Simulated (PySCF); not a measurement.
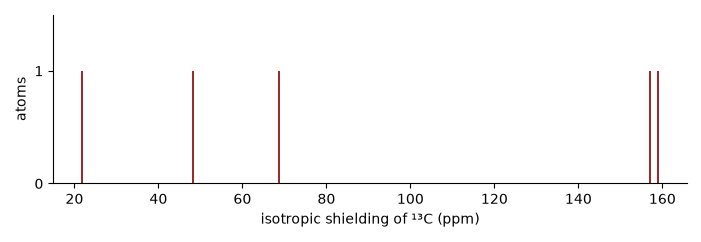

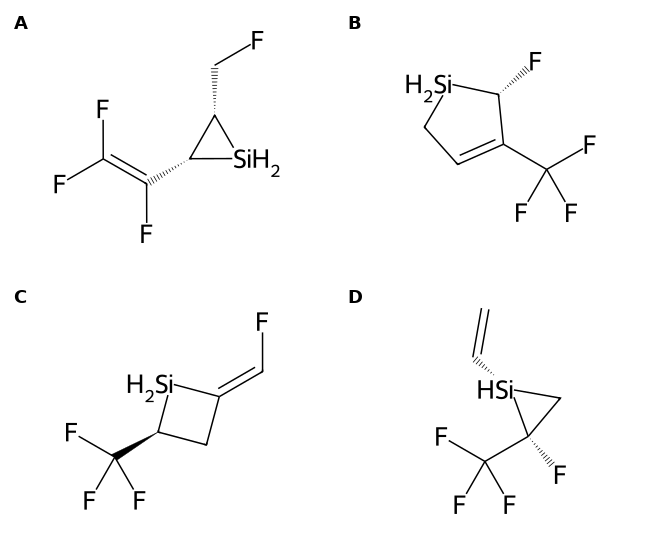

The sticks are computed shieldings of one of the molecules, for one fixed geometry (GFN2-xTB) with near-equal lines merged to their mean. Low shielding means a high chemical shift. Method: GIAO PBE0/pcSseg-1 NMR shielding, non-relativistic, gas phase (PySCF 2.14.0).

Which molecule gives this pattern?

Answer. C, `F/C=C1/C[C@@H](C(F)(F)F)[SiH2]1`. Its 5 C atoms give lines at 21.8, 48.2, 68.7, 157.1, 159.0 ppm.

The geometry is semi-empirical. Around Si such bond lengths and angles can be off by a tenth of an ångström or more and by several degrees, and values that hang on the shape move with them.

Time and hardware: 4 timed runs behind this (PBE0/pcSseg-1 NMR shielding; inputs of 16 atoms) took 70 to 85 s of wall time each, on one thread of Arm Neoverse N1. The hosts were shared with other jobs.
